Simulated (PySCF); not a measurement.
C6H10OSi

| atom | x (Å) | y (Å) | z (Å) |
| --- | --- | --- | --- |
| C | 2.4946 | 0.3484 | 0.4651 |
| O | 1.6365 | -0.6491 | -0.0093 |
| Si | 0.0158 | -0.5500 | -0.1958 |
| C | -0.4468 | -2.2544 | -0.8689 |
| C | -0.6261 | 0.9543 | -1.1614 |
| C | -1.4261 | 1.6818 | -0.3753 |
| C | -1.6123 | 1.1937 | 0.9877 |
| C | -0.9638 | 0.0696 | 1.3086 |
| H | 3.5075 | -0.0557 | 0.4599 |
| H | 2.2259 | 0.6419 | 1.4824 |
| H | 2.4527 | 1.2334 | -0.1736 |
| H | -1.5154 | -2.3178 | -1.0364 |
| H | 0.0566 | -2.4500 | -1.8087 |
| H | -0.1654 | -3.0351 | -0.1718 |
| H | -0.4304 | 1.2302 | -2.1846 |
| H | -1.9247 | 2.5902 | -0.6847 |
| H | -2.2459 | 1.7477 | 1.6667 |
| H | -1.0416 | -0.3727 | 2.2884 |

Geometry: GFN2-xTB.

These are results of CAM-B3LYP/def2-SVPD, SCF density, gas phase (PySCF), not measurements.

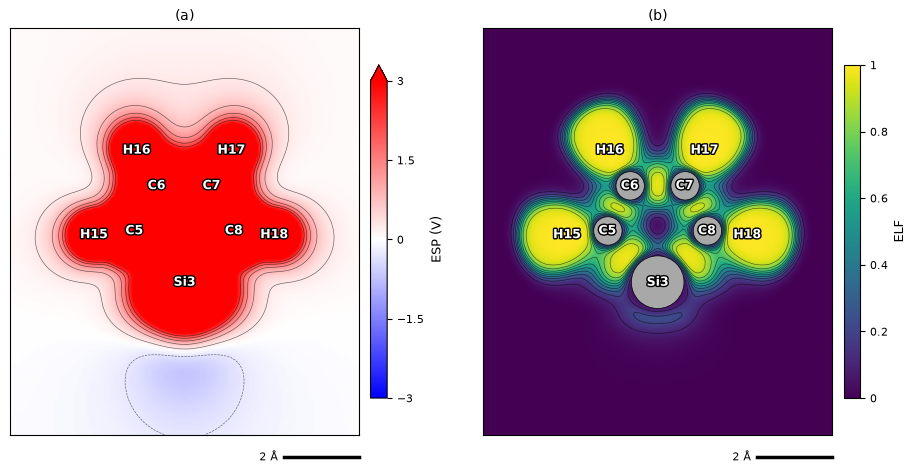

Figure 1. (a) molecular electrostatic potential; (b) ELF on the plane of atoms C6, C7 and C8. Grey discs cover the atomic cores in the ELF map.

Q: Interpret the plot.

A: The plane passes through Si, C and H nuclei. C–C (1.34 Å): the ELF peaks at about 0.95 between the atoms (a multiple bond). C–Si (1.90 Å): the ELF peaks at about 0.95 between the atoms (a covalent bond). C–H (1.08 Å): the ELF climbs to about 1 towards the hydrogen, as it does in any bond to H: a covalent bond by its length. C–C (1.46 Å): the ELF peaks at about 0.95 between the atoms: localised, covalent bonding. In this plane, outside the dense part of the molecule, the potential is most negative (−0.7 V) near C4, which lies off the plane.

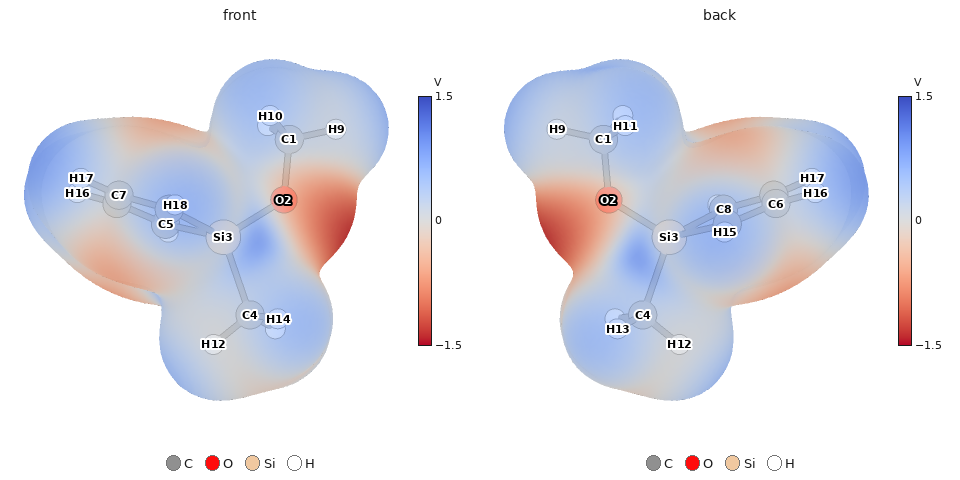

Figure 2. The electrostatic potential painted on the density surface at 0.002 e/bohr³, seen from the front and from behind; red is negative and blue positive.

Q: Describe the electrostatic potential map.

A: The most negative region (about −1.3 V) lies over O2, the most positive (about +0.8 V) over Si3, H16 and H17. O2 is a likely acceptor of a hydrogen bond.

Q: What dipole moment does the calculation give?

A: Its dipole moment is 0.86 D.

The TDDFT CAM-B3LYP/def2-SVPD run behind this (18 atoms in its input) took 2.1 min of wall time on one thread of AMD EPYC, with a peak memory of 1.2 GiB. The host was shared with other jobs, which can slow a run.
